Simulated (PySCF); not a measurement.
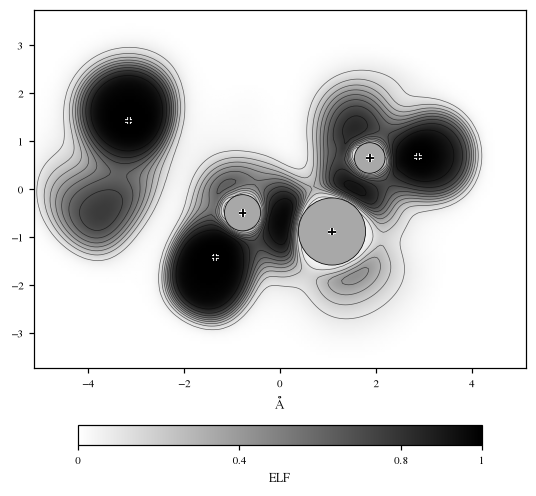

The electron localisation function on a plane through atoms (crosses mark nuclei in the plane; grey discs cover the cores).

Method: CAM-B3LYP/def2-SVPD, SCF density, gas phase (PySCF).

Candidates:
A. C$_{2}$H$_{9}$NSeSi (SMILES N[SiH2]CC[SeH])
B. C$_{6}$H$_{5}$FSi$_{2}$
C. C$_{7}$H$_{11}$N

Which candidate gave the map?

Candidate A: C$_{2}$H$_{9}$NSeSi on the plane of atoms N1, Si2 and C3, which holds N, Si, C and H. Si–N (1.72 Å): the ELF peaks at about 0.90 between the atoms: a shared but strongly polarised pair. C–Si (1.91 Å): the ELF peaks at about 1 between the atoms; a covalent bond.

Time and hardware: 3 timed runs behind this (TDDFT CAM-B3LYP/def2-SVPD; inputs of 14 to 19 atoms) needed 82 s to 2.4 min of wall time each, on one thread of Arm Neoverse N1. The hosts were shared with other jobs.
